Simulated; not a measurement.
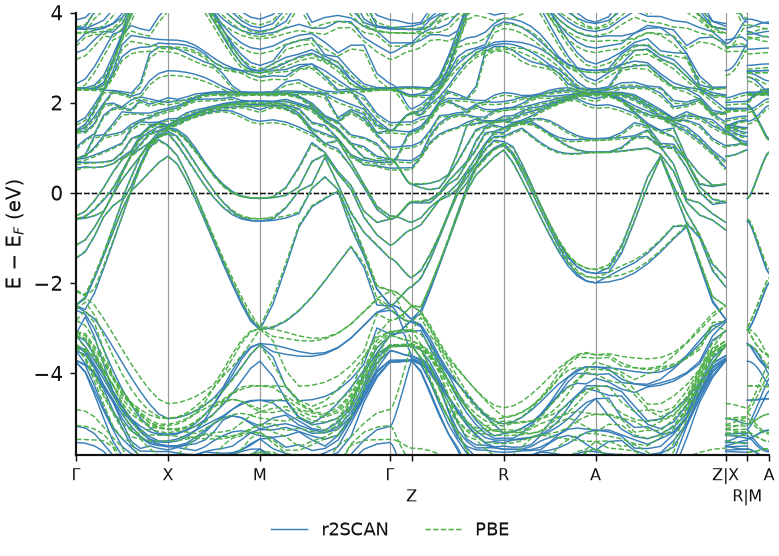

Band structures of ZrTi5N6, space group P4/mmm (No. 123), 12 atoms in the cell, by two methods on the same cell. Each is counted from its own Fermi level.

**How do the methods compare?**

Both give a metal. The 13 bands that come within 1 eV of the Fermi level differ by 0.04 eV on average and by 0.32 eV at most (at Γ).

Settings. r2SCAN: DFT r2SCAN, scalar-relativistic, plane waves, PAW, no spin polarisation, 12×12×4 k mesh, 500 eV cutoff, Gaussian smearing of 0.1 eV. PBE: DFT PBE, scalar-relativistic, plane waves, PAW, no spin polarisation, 12×12×4 k mesh, 420 eV cutoff.

The structure is an invented one, so it need not be a known or stable phase.

Wall-clock times with 12 atoms in the input: PBE single point, 39 s; r2SCAN single point, 70 s. They ran on 4 threads of Arm Neoverse V1. This isn't a like-for-like benchmark. The hosts were shared, so the times are rough. The program was a development build.
